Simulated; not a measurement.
# Molecular dynamics of ZnH12Cl2O6 (part 2 of 2)

Continued. System: ZnH12Cl2O6 (disordered cell, 21 atoms in the cell). Method: DFT PBE-D3(BJ), scalar-relativistic, plane waves, PAW, no spin polarisation; cutoff 420 eV, 1×1×1 k-mesh, Fermi–Dirac smearing of 0.05 eV. It belongs to a series of runs on one base structure; here: dynamics from the start.

Geometry of the input (Å; fractional positions):
```
6.4681  0.0000  0.0000
0.0000  6.4681  0.0000
0.0000  0.0000  6.4681
O  0.9057  0.4217  1.0013
H  0.9462  0.5511  0.9351
H  1.0139  0.3230  0.9621
O  0.4541  0.2811  0.9128
H  0.5866  0.2883  0.8389
H  0.4854  0.3537  1.0442
O  0.2704  0.8527  0.3647
H  0.1860  0.7259  0.3418
H  0.3712  0.8479  0.2446
O  0.5092  0.6605  0.6675
H  0.4187  0.7435  0.5729
H  0.4193  0.5474  0.7144
O  0.5529  0.8684  0.0579
H  0.5276  1.0115  0.0142
H  0.5424  0.7908  -0.0729
O  0.6628  0.3606  0.3587
H  0.7783  0.3990  0.2661
H  0.6439  0.4786  0.4536
Zn 0.2133  0.3174  0.3856
Cl 0.0279  0.9273  0.8040
Cl 0.8362  1.0809  0.6042
```

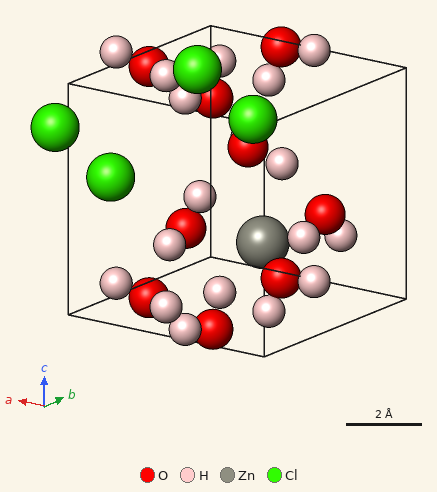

*The geometry at step 167 of the log (spheres-only view of the cell of the calculation, seen at an oblique angle).*

```
SCF converged after 8 iterations
Free energy (F): -9075.569585 eV
Harris-Foulkes:  -9075.569585 eV  (|F-HF|=2.64e-9)
Internal energy: -9075.569585 eV  (E = F + TS)
E sigma→0 (E₀):  -9075.569585 eV
Fermi energy:    0.353369 eV
--- Per-component energies (eV) ---
  E_band       = -578.471078
  E_kinetic    = 1665.766804
  E_local      = -6478.789976  (includes V_loc(G=0)·N_el)
  E_nonlocal   = 980.235671
  E_hartree    = 2428.228052
  E_xc         = -893.470147
  E_vxc        = -987.922649  (∫ρ·V_xc dr)
  E_paw        = -4102.813041  (= ΣΔE_a)
  E_vpaw       = -614.219216  (= ΣTr[D̂ρ^β])
  E_aug_tail   = 0.000179  (compensation charges beyond the density's cutoff)
  E_ewald      = -2673.539617
  E_disp       = -1.187510  (pairwise vdW)
  E_smearing   = -0.000000  (= −TS)
  E_closure    = -0.000000  (closes the sum)
  Σ components = -9075.569585   (vs F -9075.569585, Δ=0.00e0)
--- Forces (eV/Å), atoms counted from 1 ---
  atom   1  O      0.50238496    -0.62634727     0.13041476
  atom   2  H     -0.03113761     0.47046419    -0.14944337
  atom   3  H     -0.47423973     0.13426168    -0.02025515
  atom   4  O      1.03844027     0.33592352    -1.10310585
  atom   5  H     -0.44463258    -0.84425293    -0.17246876
  atom   6  H     -0.61604552     0.20090063     1.32551880
  atom   7  O      0.76031890    -0.44051426     1.10559444
  atom   8  H     -0.66000334     0.31464742    -0.50779401
  atom   9  H     -0.08589463    -0.22290968    -0.43067940
  atom  10  O      1.32780594     1.24266922    -0.05748182
  atom  11  H     -0.71430816     0.09928766    -0.32520772
  atom  12  H     -0.69345180    -0.81351513     0.38512717
  atom  13  O     -0.15997306     0.94056833     1.73283133
  atom  14  H      0.43650441     0.28463330    -0.30988827
  atom  15  H     -0.35028657    -0.94929975    -1.51513957
  atom  16  O      0.83188648     0.75686344     0.07195606
  atom  17  H     -0.52024716    -0.38887849     0.03666761
  atom  18  H     -0.40034410    -0.64120452    -0.02433886
  atom  19  Zn     0.09030331     0.09534630    -0.01133219
  atom  20  Cl     0.63235134    -0.41426353     0.45046749
  atom  21  Cl    -0.46944688     0.46564018    -0.61144149
  max |Σ_I F_I| component: 2.03e-5 eV/Å
--- MD trajectory: 300 steps, t = 0.0 → 150.0 fs ---
  final state: T = 325.8 K   F+E_penalty+E_count = -9075.56958541 eV   E_kin = 0.884279 eV
```

## Trajectory as extended XYZ (Å, eV, eV/Å), 10 of the 301 frames kept, from step=0 to step=300
```
21
Lattice="6.4681 0.0000 0.0000 0.0000 6.4681 0.0000 0.0000 0.0000 6.4681" Properties=species:S:1:pos:R:3:forces:R:3 step=0 time_fs=0.0 energy=-9076.04252 temperature=285.7
O     5.8584    2.7278    6.4768    0.2956  -0.0495  -0.1302
H     6.1201    3.5644    6.0480   -0.1196  -0.0120   0.0448
H     6.5577    2.0890    6.2227   -0.2220   0.1910   0.1021
O     2.9372    1.8183    5.9042    0.1942   0.2786   0.2084
H     3.7939    1.8646    5.4258   -0.0807  -0.0600   0.1446
H     3.1394    2.2880    6.7537   -0.0979  -0.2536  -0.2874
O     1.7492    5.5155    2.3592   -0.0063  -0.4926  -0.3768
H     1.2033    4.6954    2.2108    0.1330   0.3903   0.1515
H     2.4009    5.4842    1.5823   -0.0914   0.0783   0.2501
O     3.2937    4.2721    4.3174   -0.2894  -0.1114  -0.0320
H     2.7082    4.8088    3.7053    0.2053  -0.0410   0.0017
H     2.7118    3.5408    4.6208    0.1419   0.0699   0.0006
O     3.5759    5.6167    0.3742   -0.0918   0.0118   0.0613
H     3.4126    6.5426    0.0920   -0.0502   0.0362  -0.0095
H     3.5082    5.1153   -0.4715    0.0046  -0.0060  -0.0863
O     4.2870    2.3325    2.3200    0.0363   0.0249   0.1478
H     5.0340    2.5808    1.7210    0.0629  -0.0515  -0.0771
H     4.1645    3.0954    2.9341   -0.0187   0.0015   0.0147
Zn    1.3797    2.0532    2.4941    0.0276  -0.0840  -0.0094
Cl    0.1804    5.9981    5.2005   -0.0927   0.0207  -0.0435
Cl    5.4086    6.9911    3.9080    0.0591   0.0585  -0.0756
21
Lattice="6.4681 0.0000 0.0000 0.0000 6.4681 0.0000 0.0000 0.0000 6.4681" Properties=species:S:1:pos:R:3:forces:R:3 step=33 time_fs=16.5 energy=-9075.77141 temperature=174.3
O     5.9402    2.6529    6.4941    0.3567  -0.7156  -0.7605
H     5.8653    3.5829    6.3082   -0.2660   1.3588   0.0876
H     6.3828    2.3607    5.6608   -0.0749  -0.3303   0.5597
O     2.8815    1.8203    5.9302    1.2367   0.4322   0.1941
H     3.8320    2.0021    5.6527   -0.9854  -0.3733   0.3077
H     2.9142    2.1185    6.8827   -0.1362  -0.1504  -0.4426
O     1.7751    5.4631    2.3719    0.3199   0.1150  -0.3062
H     1.2391    4.6540    2.2695   -0.3942  -0.2680   0.0444
H     2.3337    5.4561    1.5243    0.0876   0.0120   0.4528
O     3.3480    4.2268    4.3973    0.8783   1.3067  -1.1461
H     2.7631    4.6657    3.7079    0.2784   0.0411   0.3332
H     2.8304    3.5461    4.7938   -1.0771  -1.3802   0.6279
O     3.5249    5.5879    0.3835   -0.0461   0.7277  -0.8255
H     3.3087    6.4801   -0.0255    0.1826  -0.6227   0.4722
H     3.6582    5.0458   -0.4392   -0.3005   0.1538   0.2222
O     4.3050    2.2732    2.2617   -0.0933  -0.6017  -0.2761
H     5.1297    2.3915    1.7474    0.2737  -0.1849  -0.3771
H     4.2689    3.0529    2.8229   -0.2578   0.7234   0.7748
Zn    1.3990    2.0383    2.4742    0.0165  -0.1126   0.0417
Cl    0.1461    6.1109    5.1959    0.3359  -0.4584   0.3415
Cl    5.3904    7.0006    3.8794   -0.3348   0.3275  -0.3255
21
Lattice="6.4681 0.0000 0.0000 0.0000 6.4681 0.0000 0.0000 0.0000 6.4681" Properties=species:S:1:pos:R:3:forces:R:3 step=67 time_fs=33.5 energy=-9075.65499 temperature=183.2
O     5.9684    2.6064    6.4384    0.0564  -0.8082   0.2761
H     5.6448    3.4993    6.3974   -0.3561   1.1800  -0.2047
H     6.5565    2.5028    5.6754    0.1588  -0.0375  -0.1648
O     2.9055    1.8035    5.9458    1.8253   0.0816   0.4846
H     3.9223    1.8695    5.9510   -1.2625  -0.0243  -0.4756
H     2.7783    2.1384    6.8672   -0.3993  -0.0112  -0.0471
O     1.8373    5.4018    2.3998    0.1003   0.9551   1.6591
H     1.1057    4.7931    2.3344   -0.6868  -0.6888  -0.2932
H     2.3961    5.3610    1.6021    0.5660  -0.1169  -1.1252
O     3.3885    4.1498    4.3946   -0.2104   2.5112  -1.6281
H     2.8147    4.7890    3.7793    1.0411  -1.2573   0.8373
H     2.7889    3.4450    4.5927   -0.8906  -1.3492   0.4570
O     3.4351    5.6077    0.3378   -0.0912   1.4962   0.4768
H     3.2785    6.5609    0.0348    0.0538  -1.0378   0.3316
H     3.2557    5.0969   -0.4595    0.1270  -0.5933  -0.8983
O     4.3121    2.2704    2.2106   -0.1084   0.5594   0.4243
H     5.2373    2.3315    1.8470   -0.2934   0.1338   0.1760
H     4.1483    3.0561    2.8181    0.3898  -0.6730  -0.3834
Zn    1.4273    1.9869    2.4550   -0.0004  -0.1211   0.0759
Cl    0.1766    6.1918    5.1886    0.2569  -0.4340   0.2605
Cl    5.3720    7.0142    3.8654   -0.2762   0.2352  -0.2387
21
Lattice="6.4681 0.0000 0.0000 0.0000 6.4681 0.0000 0.0000 0.0000 6.4681" Properties=species:S:1:pos:R:3:forces:R:3 step=100 time_fs=50.0 energy=-9075.59341 temperature=207.4
O     5.9230    2.6182    6.4210   -0.6319  -0.5474   1.0599
H     5.4476    3.3907    6.1257   -0.0603   0.9522  -0.4803
H     6.7083    2.5180    5.8907    0.6660   0.0104  -0.6564
O     2.9632    1.7591    6.0512   -0.8865  -0.5773  -1.4655
H     3.8904    1.9103    5.8682    1.1130  -0.0902  -0.1043
H     2.8279    2.1874    6.8908   -0.1498   0.5549   1.3835
O     1.8963    5.3851    2.4309    0.5302   0.2453  -0.2764
H     1.2168    4.8382    1.9918    0.0314   0.0387   0.0661
H     2.5900    5.5453    1.6936   -0.6556  -0.4303   0.2091
O     3.3587    4.0618    4.3938    0.6911  -1.9319   1.2770
H     2.8646    4.4578    3.6796   -1.1808   1.0935  -1.1334
H     2.9033    3.1848    4.5699    0.3523   0.9198   0.0106
O     3.4300    5.6187    0.2870    0.4100  -1.2873   0.3209
H     3.1664    6.4790   -0.0595   -0.0898   0.6749  -0.5526
H     3.4574    4.9635   -0.4638   -0.2781   0.7382   0.1575
O     4.3066    2.3176    2.2066   -0.9480  -0.2551   0.3092
H     5.1736    2.3804    1.7631    0.4601   0.3857  -0.0906
H     4.1077    3.0973    2.7798    0.6826  -0.2056  -0.1031
Zn    1.4508    1.9870    2.4488   -0.0926  -0.1606   0.1168
Cl    0.2136    6.2111    5.2307   -0.3021  -0.1109  -0.3624
Cl    5.3503    6.9919    3.8634    0.3388  -0.0172   0.3143
21
Lattice="6.4681 0.0000 0.0000 0.0000 6.4681 0.0000 0.0000 0.0000 6.4681" Properties=species:S:1:pos:R:3:forces:R:3 step=133 time_fs=66.5 energy=-9075.48385 temperature=213.9
O     5.8462    2.6793    6.4269   -0.3903   1.0016  -0.6311
H     5.4876    3.4469    5.9033    0.3540  -0.6238   0.4278
H     6.7802    2.6170    6.1609   -0.0257  -0.1255   0.0890
O     3.0222    1.8147    6.1290   -1.2013   0.2955   0.7811
H     3.9400    1.5541    6.0834    1.3012   0.0520  -0.3451
H     2.9370    2.0697    7.1026    0.0161  -0.0872  -0.7242
O     1.9231    5.3979    2.3786    0.9028   0.5262   0.4288
H     1.2111    4.9460    1.9335   -0.8545  -0.4491  -0.3757
H     2.6366    5.4505    1.6612   -0.4052  -0.1277   0.1795
O     3.3608    3.9413    4.3028   -1.7885  -0.2376   0.8347
H     2.5566    4.3739    3.8343    1.3609  -0.3017   0.2175
H     2.9388    3.2343    4.9001    0.7601   0.5822  -0.8263
O     3.4331    5.6077    0.2241    0.2310  -0.1860   0.2746
H     3.1597    6.4793   -0.1432   -0.1266  -0.5235  -0.1973
H     3.4872    4.9337   -0.4946   -0.1853   0.5972  -0.2564
O     4.3085    2.3888    2.2029    1.3247  -1.2152  -2.4156
H     5.0549    2.5088    1.4839   -1.0868  -0.3094   1.1537
H     4.4819    3.0763    2.8272   -0.1607   1.2645   1.3545
Zn    1.4875    2.0161    2.4374   -0.0445  -0.0549   0.1577
Cl    0.2261    6.2024    5.2558    0.0273  -0.2258  -0.0563
Cl    5.4163    6.9864    3.8908   -0.0088   0.1481  -0.0709
21
Lattice="6.4681 0.0000 0.0000 0.0000 6.4681 0.0000 0.0000 0.0000 6.4681" Properties=species:S:1:pos:R:3:forces:R:3 step=167 time_fs=83.5 energy=-9075.72236 temperature=266.6
O     5.8013    2.7566    6.3781    0.6032   0.8394  -0.2280
H     5.8702    3.6225    5.8920    0.0349  -0.7409   0.4890
H     6.7200    2.5238    6.6740   -0.5610   0.1669  -0.3095
O     3.0556    1.8755    6.2161    0.9566   0.2241   0.0556
H     4.0396    1.9729    6.0090   -1.0140  -0.2740   0.2505
H     3.0445    2.1719    7.1770    0.0585  -0.1769  -0.6791
O     1.9060    5.3969    2.2877    0.7025   0.3916   0.7916
H     1.1080    5.0109    1.9418   -0.9327  -0.4064  -0.3052
H     2.5638    5.3291    1.5425    0.0984  -0.0054  -0.2240
O     3.3593    3.8911    4.2879   -1.1849   0.8338  -0.1771
H     2.6174    4.4182    3.8220    1.1105  -0.6220   0.2144
H     2.8932    3.2056    4.8239    0.1802   0.0272   0.0227
O     3.5087    5.6016    0.1627   -0.7503   1.6941   0.8236
H     3.0616    6.4865   -0.0759    0.9829  -1.0430   0.1360
H     3.5288    5.0738   -0.6370   -0.0761  -0.5624  -0.9972
O     4.3321    2.4066    2.2035    0.4890  -0.2659  -0.2088
H     5.0490    2.6546    1.5546   -0.2894  -0.0991   0.1573
H     4.3510    3.0687    2.9226   -0.3171   0.1879   0.2402
Zn    1.5183    2.0316    2.4214   -0.1137  -0.0801   0.1031
Cl    0.2552    6.2200    5.2579    0.1340  -0.2622   0.0550
Cl    5.4604    7.0074    3.8985   -0.1115   0.1733  -0.2101
21
Lattice="6.4681 0.0000 0.0000 0.0000 6.4681 0.0000 0.0000 0.0000 6.4681" Properties=species:S:1:pos:R:3:forces:R:3 step=200 time_fs=100.0 energy=-9075.35949 temperature=197.7
O     5.8165    2.8476    6.3254    0.9833   0.6765   0.1919
H     6.2484    3.6998    6.0309   -0.5020  -1.0294   0.3168
H     6.5045    2.3522    6.8471   -0.3228   0.4987  -0.5662
O     3.1285    1.8822    6.2429   -0.6469  -0.4027  -1.1303
H     4.0695    1.8845    5.9805    0.2142   0.5378   0.3436
H     3.0749    2.3044    7.1222    0.5829  -0.0774   0.1614
O     1.9063    5.3872    2.2211   -0.4701  -0.2845   0.4416
H     1.0326    4.9119    2.1622    1.0892   0.4599  -0.4281
H     2.4484    5.3614    1.3691   -0.4327  -0.1339  -0.0230
O     3.3461    3.9248    4.3579    0.8612   0.3906  -0.0662
H     2.8468    4.2720    3.6060   -0.9515   0.7159  -0.3496
H     2.8376    3.2303    4.7971   -0.3063  -0.5848   0.3575
O     3.6015    5.6050    0.0875   -0.5084   1.1690  -0.9677
H     3.4440    6.5555   -0.2344    0.0266  -0.9958   1.0340
H     3.4789    5.1299   -0.7759    0.1935  -0.3775   0.4125
O     4.3663    2.4337    2.2222   -1.8916   0.2776   1.7407
H     5.0559    2.9360    1.8048    1.1653   0.6679  -1.0185
H     3.9315    3.1149    2.8522    1.0248  -1.2484  -0.4065
Zn    1.5205    2.0162    2.3979   -0.2459  -0.2340   0.0773
Cl    0.2750    6.2208    5.2477    0.3743  -0.2782   0.2180
Cl    5.4686    7.0103    3.9275   -0.2372   0.2528  -0.3392
21
Lattice="6.4681 0.0000 0.0000 0.0000 6.4681 0.0000 0.0000 0.0000 6.4681" Properties=species:S:1:pos:R:3:forces:R:3 step=233 time_fs=116.5 energy=-9075.56720 temperature=216.4
O     5.8386    2.9957    6.3114    0.6155   0.7826  -0.0455
H     6.4048    3.7783    6.1018   -0.7721  -0.2642  -0.0651
H     6.5220    2.3483    6.5478    0.0638  -0.4506   0.1813
O     3.2000    1.8507    6.1742   -0.9361  -0.2915   0.1097
H     4.0884    2.1324    5.9585    1.2606   0.2911  -0.2931
H     3.2018    1.9714    7.1523   -0.1774   0.2014   0.0718
O     1.8796    5.3774    2.1710   -0.8417  -0.2402  -0.4847
H     0.9780    5.0488    1.9195    0.7371   0.2956   0.3342
H     2.3841    5.3942    1.3034    0.2191  -0.0992   0.3571
O     3.3346    3.9146    4.3414   -0.3157  -0.1792   0.5852
H     2.6298    4.4257    3.8734    0.1491  -0.4278  -0.1066
H     2.9293    3.2152    4.9416    0.0754   0.7760  -0.5343
O     3.6929    5.6387    0.0700    0.2126  -3.1998  -0.1961
H     3.5404    6.5430   -0.0830   -0.3875   2.5337  -0.6747
H     3.6903    5.1848   -0.8355   -0.0802   0.3567   1.0614
O     4.3667    2.4804    2.2543    0.0917  -1.1837  -0.9374
H     4.8736    3.0430    1.6379    0.2699   0.1137  -0.0063
H     4.2652    2.9275    3.0966   -0.3128   0.9915   0.7927
Zn    1.4902    1.9988    2.3799   -0.1287   0.0266   0.0476
Cl    0.2819    6.2286    5.2539    0.1029   0.0082  -0.1099
Cl    5.4356    6.9940    3.9168    0.1542  -0.0410  -0.0874
21
Lattice="6.4681 0.0000 0.0000 0.0000 6.4681 0.0000 0.0000 0.0000 6.4681" Properties=species:S:1:pos:R:3:forces:R:3 step=267 time_fs=133.5 energy=-9075.51905 temperature=263.3
O     5.8861    3.0986    6.3368   -0.7309   0.5360  -0.0397
H     6.2656    3.9501    6.0359   -0.1447  -0.2542  -0.0058
H     6.6149    2.5051    6.5397    0.6479  -0.2864   0.1328
O     3.2454    1.8303    6.1412    2.4017   0.9955   0.8932
H     4.2153    2.2050    5.9650   -2.0868  -0.8065   0.1776
H     3.2463    1.9396    7.1556   -0.1966  -0.0405  -1.0490
O     1.8255    5.3583    2.1755   -0.9050  -0.1329  -0.0174
H     1.0087    5.3933    1.6224    0.4319  -0.0785   0.6380
H     2.5307    5.2557    1.5024    0.5600   0.3044  -0.4758
O     3.3162    3.8744    4.3380   -1.3202   0.5401  -0.3379
H     2.6176    4.2601    3.7180    0.6355  -0.0791   0.6690
H     2.7962    3.3562    5.0079    0.4572  -0.1812  -0.4485
O     3.7675    5.6337    0.1929    0.0773  -0.8403   0.5367
H     3.7336    6.5676   -0.0966   -0.2903   0.0196  -0.3751
H     3.7627    5.0390   -0.5885   -0.0486   0.5534  -0.1156
O     4.3751    2.4824    2.2593    0.5618   0.1984  -1.1402
H     4.9080    2.9936    1.5554   -0.6177  -0.4991   1.2430
H     4.0446    3.0740    2.9848    0.3602   0.0464  -0.0969
Zn    1.4408    2.0075    2.3594   -0.0780   0.0067  -0.0029
Cl    0.2385    6.2363    5.2216    0.7330  -0.3594   0.4615
Cl    5.4234    7.0147    3.9361   -0.4480   0.3576  -0.6469
21
Lattice="6.4681 0.0000 0.0000 0.0000 6.4681 0.0000 0.0000 0.0000 6.4681" Properties=species:S:1:pos:R:3:forces:R:3 step=300 time_fs=150.0 energy=-9075.56958 temperature=325.8
O     5.8292    3.2076    6.3971    0.5024  -0.6263   0.1304
H     5.9914    4.0479    5.9459   -0.0311   0.4705  -0.1494
H     6.7132    2.7716    6.4272   -0.4742   0.1343  -0.0203
O     3.3026    1.8402    6.1524    1.0384   0.3359  -1.1031
H     4.1974    2.2554    5.9456   -0.4446  -0.8443  -0.1725
H     3.1969    2.3293    6.9702   -0.6160   0.2009   1.3255
O     1.7877    5.2871    2.1963    0.7603  -0.4405   1.1056
H     0.9223    5.5205    1.8769   -0.6600   0.3146  -0.5078
H     2.4963    5.5030    1.5452   -0.0859  -0.2229  -0.4307
O     3.2656    3.8536    4.3458    1.3278   1.2427  -0.0575
H     2.6659    4.3536    3.7763   -0.7143   0.0993  -0.3252
H     2.8590    3.0789    4.7308   -0.6935  -0.8135   0.3851
O     3.8408    5.5822    0.3600   -0.1600   0.9406   1.7328
H     3.4716    6.4677    0.1558    0.4365   0.2846  -0.3099
H     3.7643    5.0874   -0.4396   -0.3503  -0.9493  -1.5151
O     4.3627    2.4578    2.2652    0.8319   0.7569   0.0720
H     5.1631    2.7544    1.7395   -0.5202  -0.3889   0.0367
H     4.2915    3.1946    2.9361   -0.4003  -0.6412  -0.0243
Zn    1.3675    2.0370    2.3308    0.0903   0.0953  -0.0113
Cl    0.1912    6.2398    5.2302    0.6324  -0.4143   0.4505
Cl    5.4019    7.0521    3.9262   -0.4694   0.4656  -0.6114
```

## Summary

```tsv
quantity	value
outcome	finished
mean temperature over the second half	249 K
trajectory	300 steps, 150 fs
ensemble	nvt_langevin
temperature in the input	300.0 K
time step	0.5 fs
electrons treated	74
potential energy (free energy of the electrons) (last step)	−9075.5696 eV
Fermi energy (last step)	0.353 eV
largest force (length of the vector) (last step)	1.978 eV/Å
wall time	3.6 min
peak memory	0.48 GiB
```

The input asks for low accuracy. The k-point mesh may be coarse for a cell of this size, so the results may not be converged. So short a trajectory is not equilibrated. The logged temperature at the start can lie below the typed one, since it is counted over all degrees of freedom.
